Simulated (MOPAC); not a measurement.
**PM6-D3 run of C2H6BFO (SMILES BC(O)CF)**

Aim: the electrostatic solvation energy at fixed shape (COSMO, acetonitrile) of C2H6BFO at PM6-D3, from 2 runs. The job is set up through an ASE script.

The calculation is run with MOPAC 23.2.5.

4 further runs of the same task are left out: 1 that didn't finish, 3 set aside as unsound or not needed.

**1. The system as given**

C2H6BFO: 11 atoms, total charge 0, spin state singlet. SMILES: `BC(O)CF`. The coordinates come from a GFN2-xTB relaxation. This is one conformer, not always the lowest.

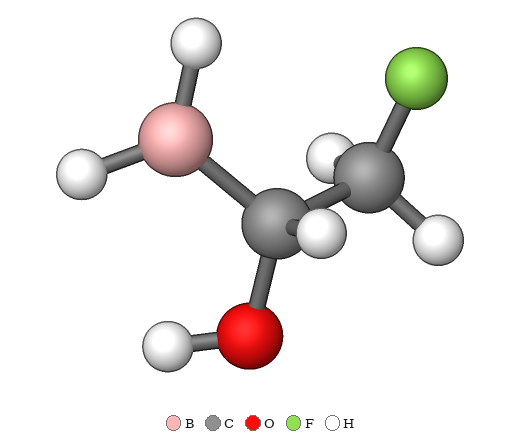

Viewed from a chosen angle; boron pink, carbon grey, oxygen red, fluorine green, hydrogen white.

**2. The energy at PM6-D3**

File mol.xyz:

```xyz
11

B     -0.922280    -0.070640     1.133830
C      0.344620    -0.167540     0.209490
O      0.794610    -1.461920    -0.179350
C      0.295520     0.670170    -1.083420
F      0.104620     1.995350    -0.797530
H     -1.407540     0.973080     1.311530
H     -1.335960    -1.028120     1.662110
H      1.149100     0.287670     0.826260
H      0.266890    -2.130110     0.267080
H      1.241850     0.581930    -1.625620
H     -0.531430     0.350120    -1.724390
```

File calc.py:

```python
from ase.calculators.mopac import MOPAC
from ase.io import read

molecule = read("mol.xyz")
pm = MOPAC(label="job", method="PM6-D3", task="1SCF GRADIENTS MULLIK PL CAMP-KING ITRY=100 BONDS DAMP=0.2 THREADS=1 AUX(PRECISION=6)")
molecule.calc = pm
e = molecule.get_potential_energy()
print(f"heat of formation: {e:.6f} eV")
print("forces (eV/A):")
for sym, f in zip(molecule.get_chemical_symbols(), molecule.get_forces()):
    print(f"{sym:2s} {f[0]:10.5f} {f[1]:10.5f} {f[2]:10.5f}")
print("dipole (e A):", molecule.get_dipole_moment().round(4))
```

The run is started by

```console
export ASE_MOPAC_COMMAND="mopac PREFIX.mop > /dev/null 2>&1"
python calc.py
```

What it wrote:

```text
heat of formation: -3.427374 eV
forces (eV/A):
B     0.17738   -0.16170   -0.37709
C     0.06331    0.84396   -0.12200
O     0.14701    0.17907   -0.17045
C    -0.40301   -0.38819    0.19285
F     0.01164    0.01343    0.13546
H    -0.17417    0.51611    0.07734
H    -0.06614   -0.38324    0.15188
H     0.34882   -0.09064    0.50191
H    -0.19242   -0.44563    0.08624
H     0.30512   -0.02830   -0.22059
H    -0.21753   -0.05488   -0.25555
dipole (e A): [-0.1988 -0.1622  0.199 ]
```

The calculator wrote job.mop:

```
PM6-D3 1SCF GRADIENTS MULLIK PL CAMP-KING ITRY=100 BONDS DAMP=0.2 THREADS=1 AUX(PRECISION=6) DISP RELSCF=0.0001 
Title: ASE calculation

 B  -0.92228 1 -0.07064 1 1.13383 1
 C  0.34462 1 -0.16754 1 0.20949 1
 O  0.79461 1 -1.46192 1 -0.17935 1
 C  0.29552 1 0.67017 1 -1.08342 1
 F  0.10462 1 1.99535 1 -0.79753 1
 H  -1.40754 1 0.97308 1 1.31153 1
 H  -1.33596 1 -1.02812 1 1.66211 1
 H  1.1491 1 0.28767 1 0.82626 1
 H  0.26689 1 -2.13011 1 0.26708 1
 H  1.24185 1 0.58193 1 -1.62562 1
 H  -0.53143 1 0.35012 1 -1.72439 1
```

Wall time 1.1 s (1 thread of Arm Neoverse N1, shared host).

**3. A single-point energy at PM6-D3 (COSMO acetonitrile)**

mol.xyz is that of step 2.

File job.py:

```python
from ase.calculators.mopac import MOPAC
from ase.io import read

atoms = read("mol.xyz")
calc = MOPAC(label="job", method="PM6-D3", task="1SCF GRADIENTS MULLIK ITRY=100 CAMP-KING DAMP=0.2 EPS=35.7 BONDS PL AUX(PRECISION=9) THREADS=1")
atoms.calc = calc
energy = atoms.get_potential_energy()
print("energy / eV: %.6f" % energy)
homo, lumo = calc.get_homo_lumo_levels()
print(f"HOMO {homo:.3f} eV, LUMO {lumo:.3f} eV, gap {lumo - homo:.3f} eV")
print("heat of formation (kcal/mol): %.4f" % (calc.get_final_heat_of_formation() / 0.0433641153))
```

The run is started by

```console
export ASE_MOPAC_COMMAND="mopac PREFIX.mop > /dev/null 2>&1"
python job.py
```

What it wrote:

```text
energy / eV: -3.679150
HOMO -10.729 eV, LUMO -0.352 eV, gap 10.377 eV
heat of formation (kcal/mol): -84.8432
```

The calculator wrote job.mop:

```
PM6-D3 1SCF GRADIENTS MULLIK ITRY=100 CAMP-KING DAMP=0.2 EPS=35.7 BONDS PL AUX(PRECISION=9) THREADS=1 DISP RELSCF=0.0001 
Title: ASE calculation

 B  -0.92228 1 -0.07064 1 1.13383 1
 C  0.34462 1 -0.16754 1 0.20949 1
 O  0.79461 1 -1.46192 1 -0.17935 1
 C  0.29552 1 0.67017 1 -1.08342 1
 F  0.10462 1 1.99535 1 -0.79753 1
 H  -1.40754 1 0.97308 1 1.31153 1
 H  -1.33596 1 -1.02812 1 1.66211 1
 H  1.1491 1 0.28767 1 0.82626 1
 H  0.26689 1 -2.13011 1 0.26708 1
 H  1.24185 1 0.58193 1 -1.62562 1
 H  -0.53143 1 0.35012 1 -1.72439 1
```

It took 1.1 s on 1 thread of Arm Neoverse N1, shared host.

**4. What came out**

Level: PM6-D3.

| quantity | value |
| --- | --- |
| gas phase: total energy | -42.03000 Eh |
| gas phase: dipole moment | 1.56 D |
| gas phase: HOMO energy | -10.62 eV |
| gas phase: LUMO energy | -0.69 eV |
| gas phase: HOMO–LUMO gap | 9.93 eV |
| gas phase: dispersion energy | -8.82 kJ/mol |
| gas phase: heat of formation at this unrelaxed shape | -79.0 kcal/mol |
| gas phase: largest force on an atom | 0.855 eV/Å |
| COSMO, acetonitrile: total energy | -42.03925 Eh |
| COSMO, acetonitrile: dipole moment | 1.86 D |
| COSMO, acetonitrile: HOMO energy | -10.73 eV |
| COSMO, acetonitrile: LUMO energy | -0.35 eV |
| COSMO, acetonitrile: HOMO–LUMO gap | 10.38 eV |
| COSMO, acetonitrile: dispersion energy | -8.82 kJ/mol |
| COSMO, acetonitrile: heat of formation at this unrelaxed shape | -84.8 kcal/mol |
| COSMO, acetonitrile: largest force on an atom | 1.039 eV/Å |
| energy change from gas to solvent at fixed shape | -0.252 eV |

What this shows: The solvent model (COSMO, acetonitrile) lowers the energy by 0.25 eV (−5.8 kcal/mol) at the same shape. It holds the electrostatic part alone, without cavity or dispersion terms. The largest force (COSMO, acetonitrile) is 1.04 eV/Å: the shape isn't a stationary point for this species at this level. The largest force (gas phase) is 0.86 eV/Å: the shape isn't a stationary point for this species at this level.
